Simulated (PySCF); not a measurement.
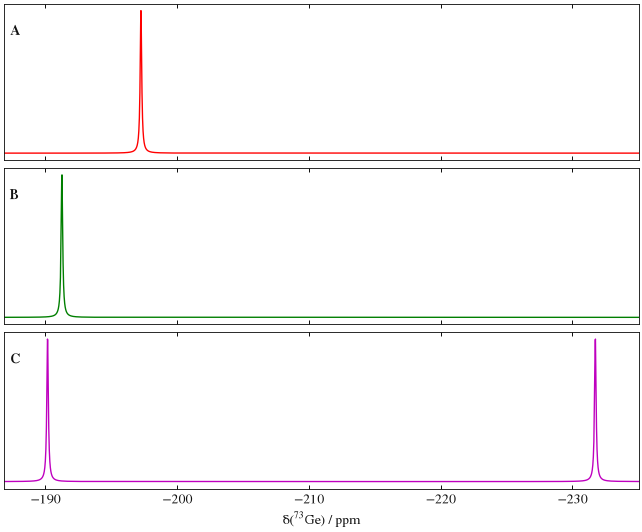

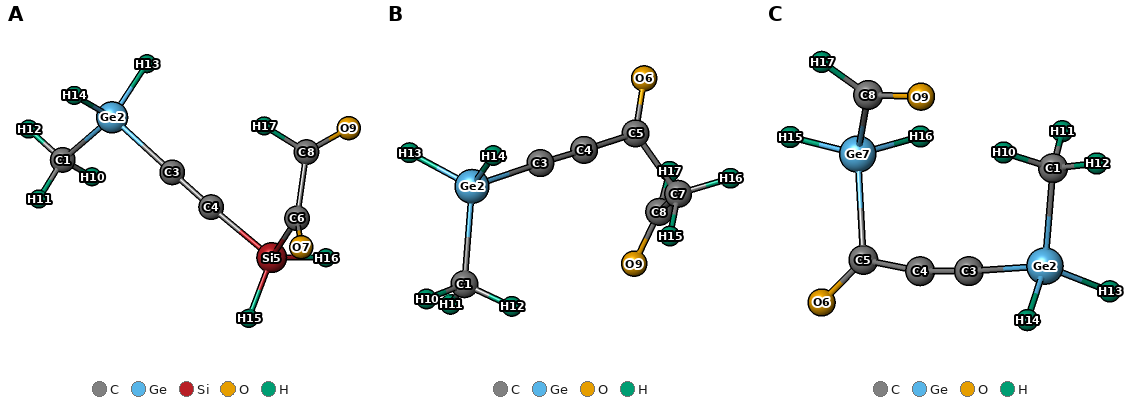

Related molecules: A is C₅H₈GeO₂Si, SMILES [CH3][GeH2][C]#C[SiH2]C(=O)C=O, singlet; B is C₆H₈GeO₂, SMILES [CH3][GeH2][C]#CC(=O)CC=O, singlet; C is C₅H₈Ge₂O₂, SMILES [CH3][GeH2][C]#C[C](=O)[GeH2][CH]=O, singlet. GIAO ⁷³Ge shifts against GeMe₄, PBE0/pcSseg-1, PySCF 2.14.0, at a GFN2-xTB geometry (no frequency check); fully decoupled, line heights follow the number of nuclei within a panel, widths are arbitrary (no quadrupolar broadening); values of one conformer, averaged over nuclei that symmetry or rotation about single bonds exchange, these motions taken as fast; other conformers aren't averaged in.

Assign the ⁷³Ge signals of each molecule.

Answer. A: −197.3 (Ge2)
B: −191.3 (Ge2)
C: −190.2 (Ge2); −231.7 (Ge7)

Caveats, for all or some of the runs: relativity, spin-orbit coupling included, is left out, which matters for Ge nuclei and their neighbours; the tight-binding geometry is rougher than a DFT one and adds to the error.

Timing: 3 timed runs behind this (PBE0/pcSseg-1 NMR shielding; inputs of 17 atoms) took 50 to 89 s of wall time each, on one thread of Arm Neoverse V1. The hosts were shared with other jobs, which can slow a run.
